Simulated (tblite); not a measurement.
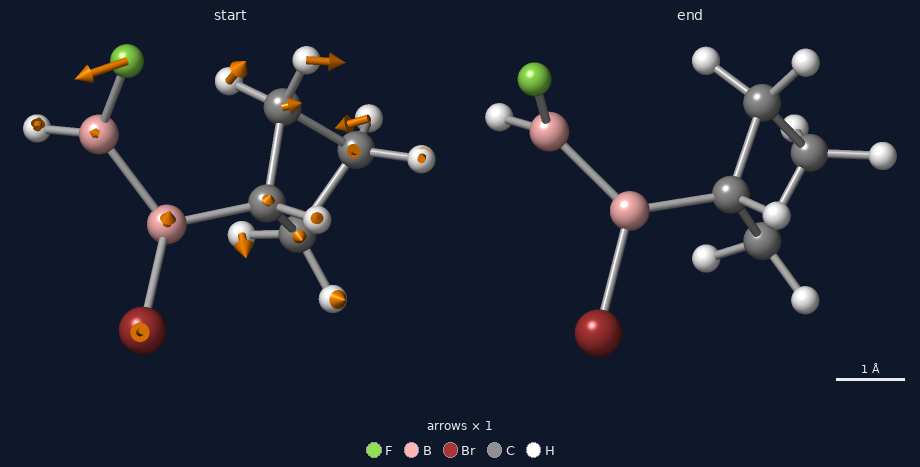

The structure of C$_{4}$H$_{8}$B$_{2}$BrF before (left) and after (right) a relaxation, at one scale. The orange arrows give the displacements, at their true length.

Style: ball-and-stick. Shown at a tilt.

All numbers below come from GFN2-xTB geometry optimisation, gas phase (tblite). 

### Summarise the run.

The F atom moves most after the best rigid fit: 0.84 Å. Largest moves by element: F 0.84 Å, Br 0.68 Å, H 0.66 Å, C 0.31 Å, B 0.28 Å. Some distances before and after: B–F 1.447 → 1.320 Å, B–Br 1.998 → 1.890 Å, C–C 1.518 → 1.557 Å, C–H 1.124 → 1.088 Å. Among the angles between lasting bonds that change: F–B–H 122.9° → 113.3°, B–B–C 116.5° → 125.3°, B–B–H 114.7° → 122.6°. Among other motions, torsion angles change about C–C by about 20°. The energy falls by 1.185 eV in 74 geometry steps. Cost: 0.9 s on 1 thread of Arm Neoverse N1, on a shared host.
